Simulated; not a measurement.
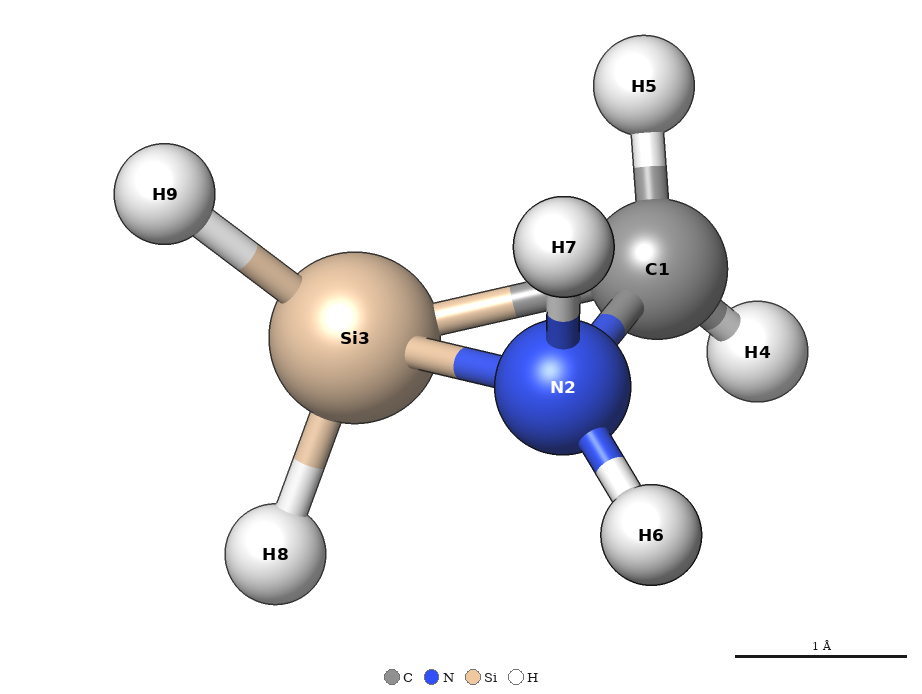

Simulated data, not a measurement (program: the program).

Numbered structure. Charge +1, singlet. Geometry: atoms displaced at random (about 0.13 Å) from a stationary point of GFN2-xTB.

Which atoms are bonded, and how long are the bonds?

```tsv
bond	length (Å)	order
C1–N2	1.342	single
C1–Si3	1.829	single
C1–H4	0.942	single
C1–H5	1.083	single
N2–Si3	1.682	single
N2–H6	1.132	single
N2–H7	1.120	single
Si3–H8	1.389	single
Si3–H9	1.487	single
```

The CCSD(T)/def2-TZVPP run behind this (9 atoms in its input) took 1.7 min of wall time on 4 threads (processor not recorded). The program was a development build.
